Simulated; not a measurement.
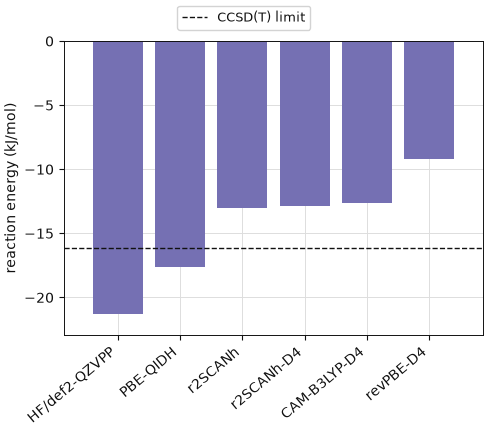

Electronic reaction energy of CH₄BrFGe (F[CH2][GeH2][Br]) + CH₄ (C) → CH₅BrGe ([CH3][GeH2][Br]) + CH₃F (CF) (SMILES in brackets) at several levels (functionals in def2-TZVPP unless a basis is named), isolated molecules at PBE0-D4 triple-zeta geometries, minima by their frequencies, no zero-point or thermal terms. The line is frozen-core CCSD(T) at the basis limit (MP2 extrapolated from triple and quadruple zeta, plus CCSD(T) less MP2 in a smaller set). PBE-QIDH holds a correlation term that converges slowly with the basis, so part of the distance to the limit is basis error. No dispersion term is added to PBE-QIDH and r2SCANh.

Which level comes closest to the line (CCSD(T) limit), and which misses most?

Closest PBE-QIDH (−17.6 kJ/mol), against −16.2 kJ/mol; farthest revPBE-D4 (−9.2 kJ/mol).

What range do the values span, the line included?

From −21.3 kJ/mol (HF/def2-QZVPP) to −9.2 kJ/mol (revPBE-D4).

Note: no scalar relativity up to krypton; outer-core shells are correlated without core-valence functions, which makes the correlated values less sure; one conformer of each flexible molecule.
